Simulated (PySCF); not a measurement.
# C₂H₁₀O₂SSi₂ (SMILES CS[SiH2]OCO[SiH3]): what the fields show

```xyz
17

C    -3.3209    1.0969    0.5236
S    -1.9072    0.4618    1.4793
Si   -0.8199   -0.3696   -0.1342
O     0.4385   -1.0359    0.6274
C     1.4943   -1.6876    0.0333
O     2.5913   -0.8965   -0.1620
Si    2.7820    0.7195   -0.2208
H    -4.0059    1.5502    1.2312
H    -2.9773    1.8389   -0.1884
H    -3.8093    0.2783    0.0069
H    -0.4573    0.6725   -1.0936
H    -1.6096   -1.3973   -0.8166
H     1.1829   -2.1131   -0.9349
H     1.7866   -2.5112    0.7017
H     2.1879    1.2686   -1.4473
H     4.2355    0.7357   -0.2499
H     2.2015    1.4008    0.9334
```

Geometry: GFN2-xTB.

Level of theory: PySCF 2.14.0, CAM-B3LYP/def2-SVPD, SCF density, gas phase.

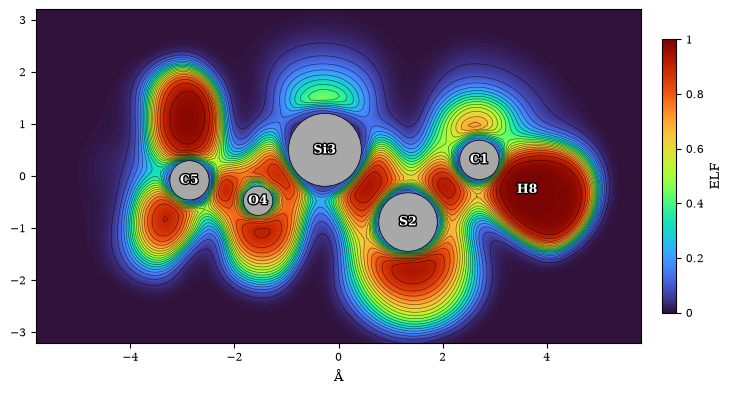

Figure 1. Electron localisation function on the plane of atoms Si3, O4 and C5. Grey discs cover the atomic cores.

Question: What do the fields say about this system?

Answer:
- The plane passes through C, S, Si, O and H nuclei.
- C–O (1.38 Å): the ELF peaks at about 0.90 between the atoms, as expected for a shared but strongly polarised pair.
- Si–O (1.61 Å): the ELF peaks at about 0.85 between the atoms: a polar covalent bond.
- C–S (1.82 Å): the ELF peaks at about 0.95 between the atoms, as expected for localised, covalent bonding.
- Si–S (2.12 Å): the ELF peaks at about 0.95 between the atoms (a covalent bond).
- C–H (1.08 Å): the ELF climbs to about 1 towards the hydrogen, as it does in any bond to H; an ordinary covalent bond to hydrogen.
- The ELF also peaks beside S2 and O4, away from the bonds: lone-pair regions.

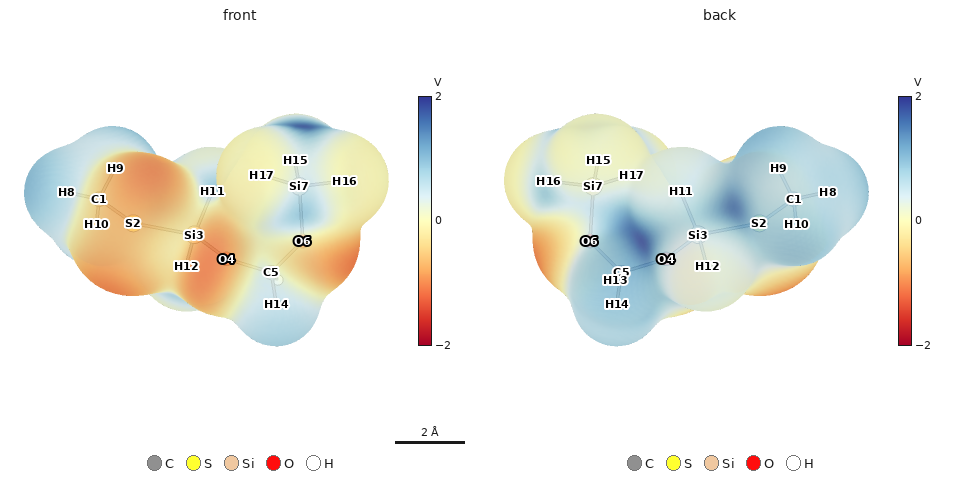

Figure 2. The molecular electrostatic potential painted on the density surface at 0.002 e/bohr³, seen from the front and from behind; red is negative and blue positive.

Question: Describe the electrostatic potential map.

Answer: The most negative region (about −1.0 V) lies over S2, O4 and O6, the most positive (about +1.6 V) over Si3 and Si7.

Question: How polar is the molecule by this calculation?

Answer: Its dipole moment is 2.23 D.

Run time: the TDDFT CAM-B3LYP/def2-SVPD run behind this (17 atoms in its input) took 2.7 min of wall time on one thread of Intel Xeon at 2.5 GHz, with a peak memory of 1.1 GiB. The host was shared with other jobs.
